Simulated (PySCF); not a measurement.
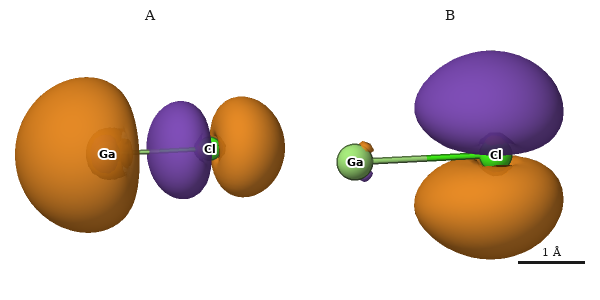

*GaCl. Two frontier orbitals, each drawn at the value that holds 80 % of its norm (orange and purple are the two phases), in no order; of a degenerate pair one member is drawn.*

All numbers below come from PBE0/cc-pVTZ(-PP), non-relativistic Hamiltonian with scalar-relativistic core potentials where named, at a bond length of 2.225 Å in PySCF.

> Name the orbitals and rank them from lowest to highest energy.

Orbital B: π, occupied, −8.75 eV; mainly on Cl (95 %).
Orbital A: σ, occupied, −7.55 eV; shared between the atoms (Ga 65 %, Cl 35 %).
